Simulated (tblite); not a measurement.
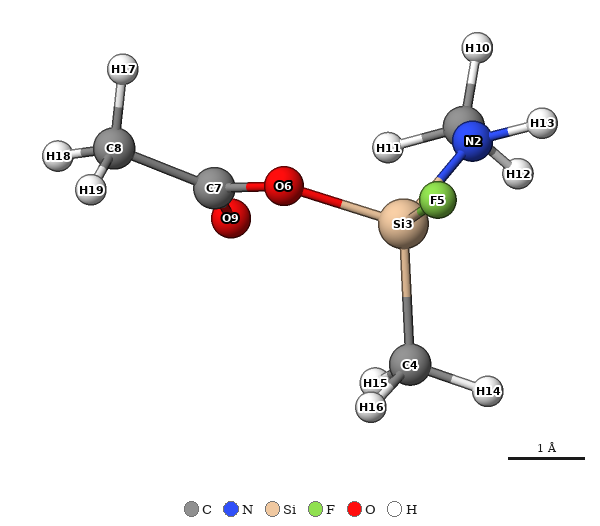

*The structure as given in the input (ball-and-stick view, seen at a tilt; atoms are numbered from 1 in the order of the input).*

**Relaxed scan, with input and output: C4H10FNO2Si**

System: C4H10FNO2Si, SMILES CN[Si@@](C)(F)OC(C)=O.
Method: GFN2-xTB relaxed scan under a harmonic restraint, gas phase (tblite 0.8.0).

## Input file
```
{"job": {"xc": "GFN2-xTB", "basis": "xTB", "coordinate": [["d", [2, 5], 1], ["d", [2, 8], -1]], "kind": "drive"}, "charge": 0, "multiplicity": 1}
C     -1.685664     1.797999     0.057337
N     -1.464217     0.821324    -0.992725
Si    -0.623980    -0.657911    -0.825641
C     -1.239206    -1.975377     0.386713
F     -0.581075    -1.253002    -2.321137
O      0.997386    -0.381033    -0.611418
C      1.604479     0.104079     0.462249
C      3.093694     0.195177     0.280023
O      1.013217     0.431694     1.456773
H     -1.666486     2.803518    -0.366590
H     -0.892928     1.711126     0.795047
H     -2.645422     1.648739     0.560651
H     -2.180725     0.862240    -1.702299
H     -2.291252    -2.199534     0.237239
H     -1.113512    -1.644632     1.414238
H     -0.686716    -2.904659     0.271145
H      3.308126     0.896016    -0.523778
H      3.562074     0.531266     1.199912
H      3.482405    -0.777781    -0.010265
```

The first line tells a small driver script what to run in tblite; the rest is the geometry in Å.

Run on 1 CPU thread, shared host.

Command:
```bash
OMP_NUM_THREADS=1 python <driver script> task.json out
```

## The program's output
```
point  coordinate     E/eV
  0     -1.212     -852.19965
  1     -1.067     -852.16797
  2     -0.921     -852.11969
  3     -0.775     -852.05843
  4     -0.628     -851.98698
  5     -0.480     -851.90613
  6     -0.332     -851.81640
  7     -0.182     -851.72138
  8     -0.029     -851.62814
```

## Results in brief

| quantity | value |
| --- | --- |
| outcome | converged |
| wall time | 1.5 s |
| peak memory | 0.2 GiB |

Hardware used: one thread of Arm Neoverse V1. The machine was shared with other jobs.
